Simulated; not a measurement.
# Li3CrS4: single-point calculation

System: Li3CrS4 (I-43m, 8 atoms in the cell).
Method: DFT PBE, scalar-relativistic, plane waves, PAW, spin-polarised.

The structure was made by swapping elements on the sites of another compound; it need not be a known phase. It belongs to a series of runs on one base structure; here: Tl3VS4 type (I-43m, No. 217). Figures and captions count atoms from 1; the log counts them from 0 in places.

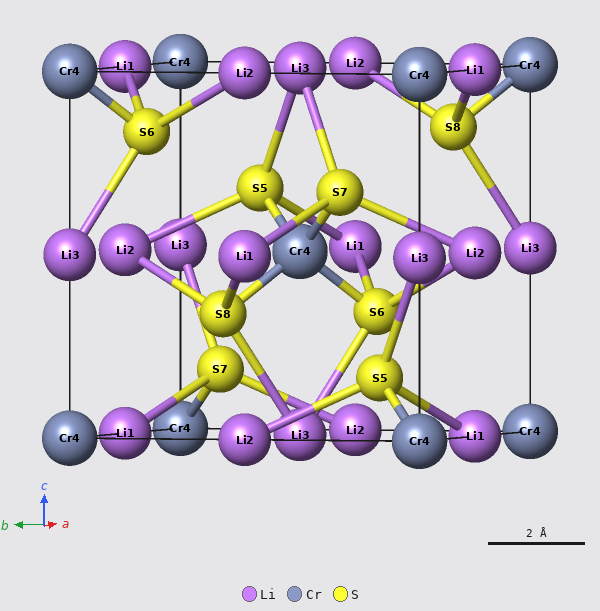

The input geometry (ball-and-stick view of the cell 2 times as large as that of the calculation, set on its symmetry axes, seen at an oblique angle; atoms are numbered from 1 in the order of the input). An atom can appear more than once, as a periodic image.

Input
```yaml
crystal:
  lattice:
    - [-3.8431377354, 3.8431377354, 3.8431377354]
    - [3.8431377354, -3.8431377354, 3.8431377354]
    - [3.8431377354, 3.8431377354, -3.8431377354]
  atoms:
    - { symbol: Li, position: [0.0, 0.5, 0.5] }
    - { symbol: Li, position: [0.5, 0.0, 0.5] }
    - { symbol: Li, position: [0.5, 0.5, 0.0] }
    - { symbol: Cr, position: [0.0, 0.0, 0.0], spin: 3.0 }
    - { symbol: S, position: [0.334, 0.334, 0.334] }
    - { symbol: S, position: [0.666, 0.0, 0.0] }
    - { symbol: S, position: [0.0, 0.0, 0.666] }
    - { symbol: S, position: [0.0, 0.666, 0.0] }
basis:
  ecutwfc: 420
kpoints:
  mp_grid: { grid: [4, 4, 4] }
hamiltonian:
  xc: pbe
scf:
  occupations: { method: gaussian, width: 0.1 }
  lower_state_search: "off"
output:
  forces: true
  stress: true
  eigenvalues: true
  populations: true
magnetization:
  spin_polarized: true
```

Run as:
```bash
dft run input.yaml --threads 1 --pin off --max-ram 2560MiB --backend cpu --events-out ev --progress --plain --runs-dir out
```

Output
```
Engine: dft, aarch64-unknown-linux-gnu
Pseudopotentials: kind: paw
Pseudopotential: Li, paw, valence charge 3, recommended cutoff 420 eV (normal), Li.paw
Pseudopotential: Cr, paw, valence charge 14, recommended cutoff 420 eV (normal), Cr.paw
Pseudopotential: S, paw, valence charge 6, recommended cutoff 420 eV (normal), S.paw
Functional definition: PBE
  parameter kappa = 0.804
  parameter beta = 0.06672455060314922
  exchange = pbe_x(kappa = kappa, mu = beta*pi^2/3)
  correlation = pbe_c(beta = beta)
Crystal: 8 atoms, lattice volume = 227.048 Å³
Basis set: ecut = 420 eV, 4417 PW (Γ), exchange–correlation on 90×90×90 points (8 copies of the dense FFT grid, shifted against one another)
Bands: 33, of which v1, the nominal top of the filled ones, is band 24 counted from 1 (23 counted from 0)
Symmetry: 24 space group operations
Space group: I-43m (ITA 217), of the structure as read, at distance tolerance 6.1e-5 Å
Magnetic group: BNS 217.78 (UNI 1580), of the structure as read, at distance tolerance 6.1e-5 Å
k-points: 8 of 64 (time reversal used)
Non-local potential: Li, projectors of the file, l = 0: 3, l = 1: 2, l = 2: 1
Non-local potential: Cr, projectors of the file, l = 0: 3, l = 1: 2, l = 2: 3, l = 3: 1
Non-local potential: S, projectors of the file, l = 0: 2, l = 1: 2, l = 2: 2
PAW form: soft (Blöchl's): semilocal exchange-correlation on the pseudo side does not see the compensation charge
PAW one-centre angular grid: Li, 110 points (default); XC on 64 Gauss nodes
PAW one-centre angular grid: Cr, 590 points (default); XC on 64 Gauss nodes
PAW one-centre angular grid: S, 110 points (default); XC on 64 Gauss nodes
Initial density: superposition of atomic densities (chi_scale 0.1, normalization cell, long waves kept (reshape's long-wave potential 0.01 eV rms))
Starting moments: Σ|m| = 3 μB on 1 of 8 sites
Initial wavefunctions: pseudopotential atomic-orbital guess
Functional: x = pbe(κ = 0.804, μ = 0.2195149727645171), c = pbe(β = 0.06672455060314922)
SCF iter   1: F=—  HF=-7604.774583 eV  |F-HF|=—  |Δ(HF+E_count)|=         —  Δρ=3.59e-2 (↑3.59e-2 ↓1.80e-2)  dr2=4.21e0  dr2_m=8.87e-1  M=1.000 μB ∫|m|=2.328 μB  β_m=0.30  ethr=3.10e-3  ⟨swp⟩=6.8  Hψ=2249  notcnv=0
preconditioner: auto → Kerker (q_TF=auto, 2.098 Å⁻¹)  [metal: Δε(μ)=0.075 eV  Ē_g=7.492 eV  σ=0.100 eV  W_gap=0.36  n_scr=42 (ndim 8)  ℏωp=14.2 eV  f_vac=0.000  D(μ)=6.17/eV (n_scr^D=42)]
spin=Collinear: Kerker preconditioning applied to the charge; magnetization (m = ρ↑ − ρ↓) channel mixes plain (no charge-response kernel on spin).
SCF iter   2: F=—  HF=-7604.621296 eV  |F-HF|=—  |Δ(HF+E_count)|=   1.53e-1  Δρ=2.85e-2 (↑1.06e-2 ↓2.85e-2)  dr2=3.89e0  dr2_m=4.31e-1  M=1.000 μB ∫|m|=2.757 μB  β_m=0.30  ethr=3.10e-3  ⟨swp⟩=2.6  Hψ=1013  notcnv=0  defer=41
SCF iter   3: F=—  HF=-7604.458988 eV  |F-HF|=—  |Δ(HF+E_count)|=   1.62e-1  Δρ=2.23e-2 (↑2.23e-2 ↓1.55e-2)  dr2=1.05e0  dr2_m=5.84e-1  M=1.000 μB ∫|m|=2.584 μB  β_m=0.30  ethr=3.10e-3  ⟨swp⟩=2.1  Hψ=585  notcnv=0  defer=41
Mixer restart at iter 3: flushing history
spin-set hold released at iteration 3 (the charge has settled, or the pull on large starting moments outlasts its swing): the magnetisation degrees of freedom join the quasi-Newton model from the next iteration; the mixer history was flushed
SCF iter   4: F=—  HF=-7604.500677 eV  |F-HF|=—  |Δ(HF+E_count)|=   4.17e-2  Δρ=1.67e-2 (↑9.25e-3 ↓1.67e-2)  dr2=8.93e-1  dr2_m=2.71e-1  M=1.000 μB ∫|m|=2.564 μB  β_m=0.45  ethr=2.23e-3  ⟨swp⟩=2.0  Hψ=625  notcnv=0  defer=50
SCF iter   5: F=—  HF=-7604.570440 eV  |F-HF|=—  |Δ(HF+E_count)|=   6.98e-2  Δρ=1.86e-2 (↑1.86e-2 ↓5.91e-3)  dr2=8.73e-1  dr2_m=2.33e-1  M=1.000 μB ∫|m|=2.257 μB  β_m=0.54  ethr=1.90e-3  ⟨swp⟩=2.1  Hψ=623  notcnv=0  defer=58
SCF iter   6: F=—  HF=-7604.588491 eV  |F-HF|=—  |Δ(HF+E_count)|=   1.81e-2  Δρ=3.48e-3 (↑3.34e-3 ↓3.48e-3)  dr2=4.56e-2  dr2_m=2.09e-2  M=1.000 μB ∫|m|=2.010 μB  β_m=0.84  ethr=1.86e-3  ⟨swp⟩=2.3  Hψ=780  notcnv=0  defer=60
SCF iter   7: F=—  HF=-7604.616239 eV  |F-HF|=—  |Δ(HF+E_count)|=   2.77e-2  Δρ=8.82e-4 (↑7.67e-4 ↓8.82e-4)  dr2=9.99e-3  dr2_m=7.70e-5  M=1.000 μB ∫|m|=1.694 μB  β_m=0.92  ethr=9.70e-5  ⟨swp⟩=2.0  Hψ=790  notcnv=0  defer=60
SCF iter   8: F=—  HF=-7604.616430 eV  |F-HF|=—  |Δ(HF+E_count)|=   1.91e-4  Δρ=2.80e-4 (↑2.80e-4 ↓1.25e-4)  dr2=4.86e-4  dr2_m=3.55e-5  M=1.000 μB ∫|m|=1.646 μB  β_m=0.96  ethr=2.13e-5  ⟨swp⟩=1.2  Hψ=484  notcnv=0  defer=60
SCF iter   9: F=—  HF=-7604.616583 eV  |F-HF|=—  |Δ(HF+E_count)|=   1.53e-4  Δρ=1.35e-4 (↑1.03e-4 ↓1.35e-4)  dr2=1.88e-4  dr2_m=9.64e-7  M=1.000 μB ∫|m|=1.650 μB  β_m=0.98  ethr=1.03e-6  ⟨swp⟩=2.1  Hψ=664  notcnv=0  defer=60
SCF iter  10: F=—  HF=-7604.616620 eV  |F-HF|=—  |Δ(HF+E_count)|=   3.70e-5  Δρ=1.39e-4 (↑1.39e-4 ↓1.04e-4)  dr2=1.99e-4  dr2_m=6.75e-7  M=1.000 μB ∫|m|=1.655 μB  β_m=0.93  ethr=4.00e-7  ⟨swp⟩=2.3  Hψ=680  notcnv=0  defer=60
SCF iter  11: F=—  HF=-7604.616614 eV  |F-HF|=—  |Δ(HF+E_count)|=   5.79e-6  Δρ=7.64e-5 (↑7.64e-5 ↓4.61e-5)  dr2=5.23e-5  dr2_m=5.29e-7  M=1.000 μB ∫|m|=1.654 μB  β_m=0.87  ethr=4.00e-7  ⟨swp⟩=1.0  Hψ=468  notcnv=0  defer=60
SCF iter  12: F=—  HF=-7604.616488 eV  |F-HF|=—  |Δ(HF+E_count)|=   1.27e-4  Δρ=1.98e-5 (↑1.98e-5 ↓3.64e-6)  dr2=1.72e-6  dr2_m=1.85e-7  M=1.000 μB ∫|m|=1.654 μB  β_m=0.94  ethr=1.11e-7  ⟨swp⟩=1.0  Hψ=508  notcnv=0  defer=60
SCF iter  13: F=—  HF=-7604.616488 eV  |F-HF|=—  |Δ(HF+E_count)|=   9.33e-8  Δρ=8.46e-6 (↑8.46e-6 ↓2.70e-6)  dr2=4.37e-7  dr2_m=1.96e-8  M=1.000 μB ∫|m|=1.654 μB  β_m=0.97  ethr=3.66e-9  ⟨swp⟩=1.0  Hψ=470  notcnv=0  defer=60
SCF iter  14: F=-7604.616488 eV  HF=-7604.616488 eV  |F-HF|=7.66e-10  |Δ(HF+E_count)|=   1.38e-9  Δρ=5.38e-7 (↑4.14e-7 ↓5.38e-7)  dr2=1.24e-9  dr2_m=3.19e-10  M=1.000 μB ∫|m|=1.655 μB  ethr=2.13e-10  ⟨swp⟩=8.7  Hψ=2212  notcnv=0
SCF 1 converged in 14 iterations: F = -7604.616488 eV  dr2 = 1.24e-9
  greatest PAW one-centre occupation: 1.000 electrons in one spin orbital (limit 2), on the Cr atom at site 3 (counted from 0), in its partial waves of l = 0
```

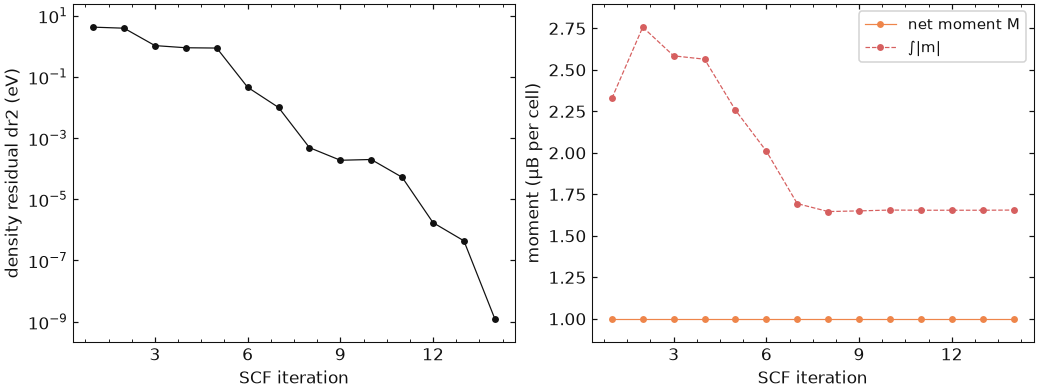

Convergence of the self-consistent field: density residual dr2 and magnetic moment against the SCF iteration. The residual falls almost steadily, with no more than small rises. The net moment stays at 1.0 μB per cell.

```
SCF converged after 14 iterations
Magnetization: 1.0000 μB (24.0000 up, 23.0000 down)
Absolute magnetization: 1.6542 μB (∫|ρ↑−ρ↓|, with the PAW one-centre terms)
Spin contamination: 0.0966 ħ² per cell (⟨S²⟩ above its minimum at these occupations)
Per-site moments (μB) at R_I (Å): [(0.005509465704261813, 1.2943886830444662), (0.005509465704261865, 1.2943886830444662), (0.005509465704262057, 1.2943886830444662), (1.1201743815321914, 0.9171006402022286), (-0.05221846576857544, 0.9171006402022291), (-0.05221846576857504, 0.9171006402022286), (-0.05221846576857545, 0.9171006402022286), (-0.05221846576857559, 0.9171006402022286)]
Free energy (F): -7604.616488 eV
Harris-Foulkes:  -7604.616488 eV  (|F-HF|=7.66e-10)
Internal energy: -7604.587153 eV  (E = F + TS)
E sigma→0 (E₀):  -7604.601820 eV
Entropy (-TS):   -0.029335 eV (-3.667 meV/atom)
Fermi energy:    1.678079 eV
--- Per-component energies (eV) ---
  E_band       = -756.838432
  E_kinetic    = 815.111019
  E_local      = -4252.882928  (includes V_loc(G=0)·N_el)
  E_nonlocal   = 91.149618
  E_hartree    = 1721.432170
  E_xc         = -551.662639
  E_vxc        = -557.437309  (∫ρ·V_xc dr)
  E_paw        = -3657.847599  (= ΣΔE_a)
  E_vpaw       = -295.642785  (= ΣTr[D̂ρ^β])
  E_aug_tail   = 0.000384  (compensation charges beyond the density's cutoff)
  E_ewald      = -1769.887177
  E_smearing   = -0.029335  (= −TS)
  E_closure    = 0.000000  (closes the sum)
  Σ components = -7604.616488   (vs F -7604.616488, Δ=0.00e0)
--- Forces (eV/Å), atoms counted from 1 ---
  atom   1  Li     0.00000000    -0.00000000     0.00000000
  atom   2  Li    -0.00000000    -0.00000000    -0.00000000
  atom   3  Li    -0.00000000     0.00000000     0.00000000
  atom   4  Cr     0.00000000     0.00000000    -0.00000000
  atom   5  S     -0.49769112    -0.49769112    -0.49769112
  atom   6  S     -0.49769112     0.49769112     0.49769112
  atom   7  S      0.49769112     0.49769112    -0.49769112
  atom   8  S      0.49769112    -0.49769112     0.49769112
  max |Σ_I F_I| component: 2.22e-16 eV/Å
--- Stress (GPa, compression-positive) ---
       -6.758396      -0.000000      -0.000000
        0.000000      -6.758396      -0.000000
       -0.000000      -0.000000      -6.758396
  P = ⅓ Tr σ = -6.7584 GPa (-67.584 kbar)
--- Band table (eV; the first three rows and the last of 16) ---
  k-point 0 ↑: bands = ["-71.1369", "-45.8414", "-45.8411", "-45.8411", "-42.4588", "-42.4588", "-42.4588", "-10.2688", "-9.6079", "-9.6079", "-9.6079", "-1.4165", "-1.0341", "-1.0341", "-1.0088", "-1.0088", "-1.0088", "-0.6926", "-0.6926", "-0.6926", "0.0972", "0.0972", "0.0972", "2.0141", "2.0141", "3.0013", "3.0013", "3.0013", "3.6065", "6.0280", "6.0280", "6.8698", "6.8698"]
  k-point 1 ↑: bands = ["-71.1369", "-45.8414", "-45.8411", "-45.8411", "-42.4588", "-42.4588", "-42.4588", "-10.2094", "-9.6523", "-9.6314", "-9.6096", "-1.5882", "-1.2435", "-1.1591", "-1.1429", "-1.0478", "-1.0267", "-0.7236", "-0.5601", "-0.3900", "0.2292", "0.4079", "0.4706", "1.8596", "1.8718", "2.6703", "2.9654", "2.9943", "4.4011", "5.8296", "5.9600", "6.4326", "6.6608"]
  k-point 2 ↑: bands = ["-71.1369", "-45.8413", "-45.8412", "-45.8411", "-42.4588", "-42.4588", "-42.4588", "-10.1343", "-9.7154", "-9.6523", "-9.6113", "-1.6414", "-1.4318", "-1.2834", "-1.2167", "-1.0907", "-1.0266", "-0.7466", "-0.4643", "-0.2105", "0.3675", "0.7281", "0.8980", "1.5884", "1.7057", "2.7131", "2.9072", "2.9547", "5.0556", "5.4408", "5.5229", "6.3472", "6.7742"]
  k-point 7 ↓: bands = ["-69.8221", "-45.8362", "-45.8362", "-45.8358", "-41.1722", "-41.1722", "-41.1722", "-10.0578", "-9.7785", "-9.7785", "-9.7785", "-1.5934", "-1.3483", "-1.3483", "-1.1117", "-1.1117", "-1.1117", "-0.1945", "-0.1945", "-0.1945", "1.0681", "1.0681", "1.0681", "2.4407", "2.4407", "3.3762", "3.3762", "3.3762", "5.5649", "5.5649", "5.5649", "6.6391", "6.6391"]
--- Löwdin populations: 8 sites ---
  site symbol       q [e]    m [muB]
     0     Li      2.3010     0.0183
     1     Li      2.3010     0.0183
     2     Li      2.3010     0.0183
     3     Cr     13.3423     1.2559
     4      S      6.6031    -0.0864
     5      S      6.6031    -0.0864
     6      S      6.6031    -0.0864
     7      S      6.6031    -0.0864
  spilling = 0.007284 (of n_electrons = 47.000000)
```

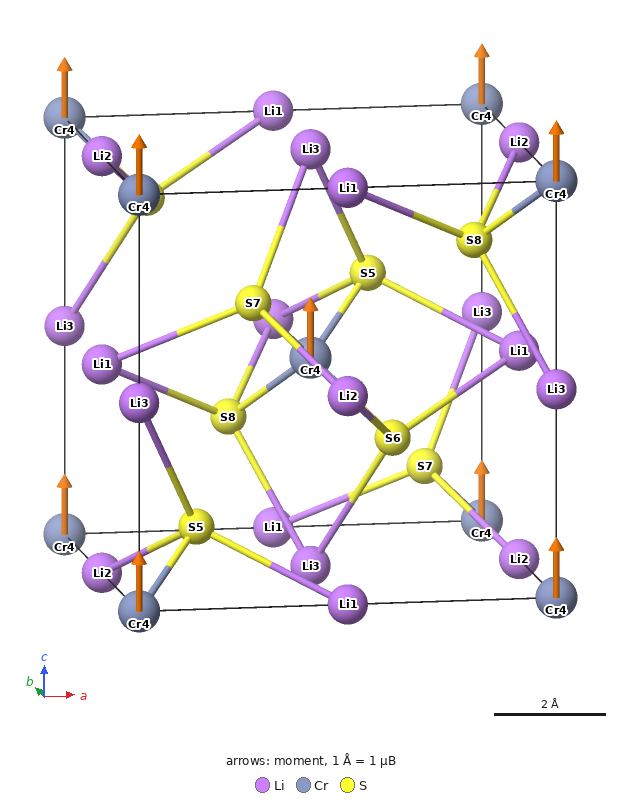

Magnetic moments of the sites as orange arrows (ball-and-stick view of the cell 2 times as large as that of the calculation, set on its symmetry axes, seen slightly off an axis; atoms are numbered from 1 in the order of the input); small moments hardly show. The run is collinear, so the axis drawn is arbitrary. Site moments: Cr4 (1.12 μB); all 4 S atoms (−0.05 μB). They are counted near the atoms and needn't add up to the moment of the cell.

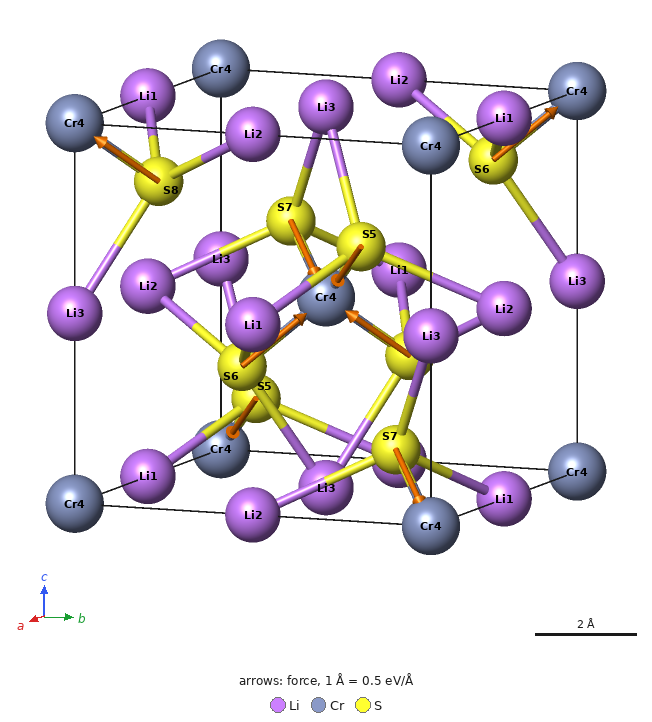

Forces on the atoms as orange arrows (ball-and-stick view of the cell 2 times as large as that of the calculation, set on its symmetry axes, seen slightly off an axis; atoms are numbered from 1 in the order of the input). The largest act on all 4 S atoms (0.86 eV/Å). The geometry is not a stationary point of this energy.

Results in brief

| quantity | value |
| --- | --- |
| outcome | converged |
| space group (tolerance 0.01 Å) | I-43m (217) |
| electrons treated | 47 |
| free energy | −7604.6165 eV |
| Fermi energy | 1.678 eV |
| gap on the k-point mesh | none (metallic) |
| net moment of the cell | 1.00 μB |
| integrated absolute moment | 1.65 μB |
| pressure | −6.76 GPa |
| largest force (length of the vector) | 0.862 eV/Å |
| hardware | 1 thread of Arm Neoverse V1, 24 GiB of memory available, shared host |
| wall time | 16 s |
| peak memory | 0.44 GiB |

Remarks

The cell is under a tension of 6.8 GPa at this level, so it is not at its equilibrium volume.
